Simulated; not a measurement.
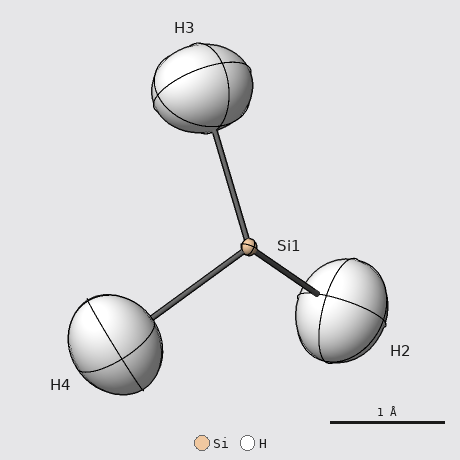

Displacement ellipsoids at the 50 % level, enlarged 3 times, from the internal vibrations of the free molecule (harmonic, no overall translation or rotation; no half-axis is drawn under 0.075 Å). The species is neutral and a spin doublet. Vibrations computed with UKS PBE0-D4/def2-TZVP. Temperature: 0 K (zero-point motion alone).

Give the displacement parameters, one line for each set of equivalent atoms.

| atom | U_eq (Å²) | rms amplitudes (Å) |
| --- | --- | --- |
| Si1 | 0.00005 | 0.006, 0.006, 0.009 |
| H2, H3, H4 | 0.0085 | 0.085, 0.088, 0.103 |

Run time: the PBE0-D4/def2-TZVP vibrational analysis behind this (4 atoms in its input) took 3.8 s of wall time on 2 threads (processor not recorded). The program was a development build.
